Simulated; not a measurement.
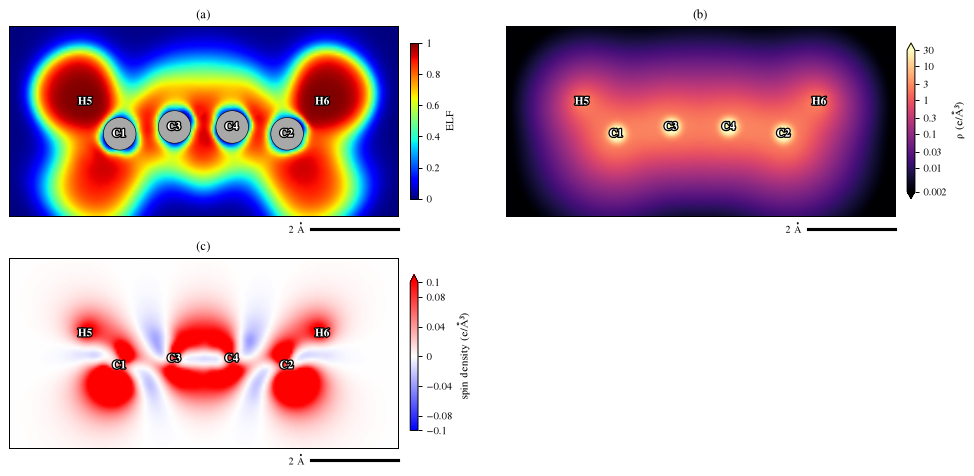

Figure 1: C$_{4}$H$_{2}$ (SMILES [CH]=C=C=[CH-]) (charge −1, doublet). (a) ELF; (b) electron density; (c) spin density on the molecular plane. Grey discs cover the atomic cores in the ELF map.

Geometry: B3LYP-D3(BJ)/def2-SVPD; the highest occupied orbital lies above zero, a sign that basis and functional describe the outermost electron poorly.

These are results of isolated molecule in a Gaussian basis; Kohn-Sham density functional theory, functional PBE0, not measurements.

| atom | x (Å) | y (Å) | z (Å) |
| --- | --- | --- | --- |
| C | 0.7544 | -0.4217 | -1.5708 |
| C | -1.4535 | 0.2441 | 1.5396 |
| C | 0.1316 | -0.2863 | -0.4616 |
| C | -0.6287 | -0.0569 | 0.6091 |
| H | 1.6879 | -0.9493 | -1.7988 |
| H | -1.4394 | -0.0062 | 2.6068 |

Q: Describe what can be read from this map.

A:
- The plane passes through C and H nuclei.
- C–C (1.28 Å): ρ at the midpoint is about 2.5 e/Å³; the ELF peaks at about 0.90 between the atoms (a multiple bond).
- C–H (1.10 Å): ρ at the midpoint is about 1.9 e/Å³; the ELF climbs to about 1 towards the hydrogen, as it does in any bond to H: a covalent bond by its length.
- C–C (1.33 Å): ρ at the midpoint is about 2.2 e/Å³; the ELF peaks at about 0.90 between the atoms: a multiple bond.
- The ELF also peaks beside C1 and C2, away from the bonds: non-bonding electrons, paired or unpaired.
- The unpaired spin (1 electron) lies mostly on C1 (about 0.3), C2 (about 0.3), C3 (about 0.1) and C4 (about 0.1), in electrons by Hirshfeld's partition.

Timing: the run behind this (6 atoms in its input) took 7.5 s on 2 threads of Arm Neoverse V2. The command was `dft run input.yaml --threads 2 --pin off --max-ram 4350MiB --events-out events.jsonl --progress --plain --runs-dir runs`. The host was shared with other jobs. The program was a development build.
